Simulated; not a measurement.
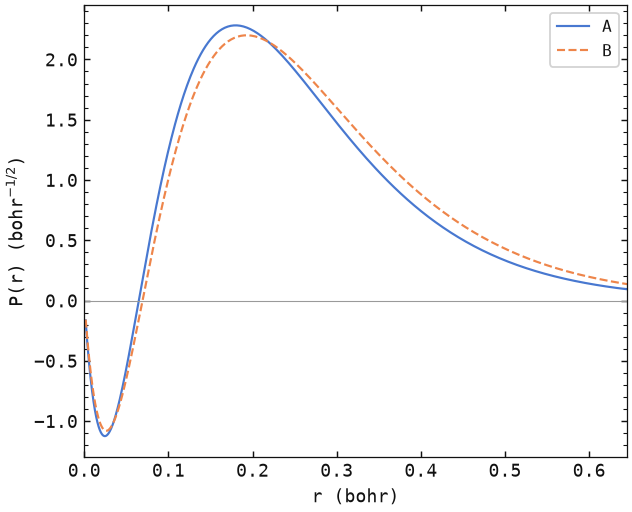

Two nuclei with the same 28 electrons, [Ar] 3d10, were computed: Ge⁴⁺; Zn²⁺. All numbers are computed, not measured: non-relativistic Kohn-Sham, LDA (Slater exchange, Perdew-Wang correlation), spin-unpolarised, spherical densities, point nucleus (the in-house radial solver).

The plot shows P(r) = r R(r) of the 2s orbital in both runs.

**Assign A and B.**

A is Ge⁴⁺ (⟨r⟩ = 0.214 bohr, eigenvalue −1384 eV); B is Zn²⁺ (⟨r⟩ = 0.230 bohr, eigenvalue −1151 eV). The larger nuclear charge pulls the orbital in.

Timing: of two timed runs behind this, the shorter took 2.8 s of wall time and the longer 3.1 s, on one thread (processor not recorded).
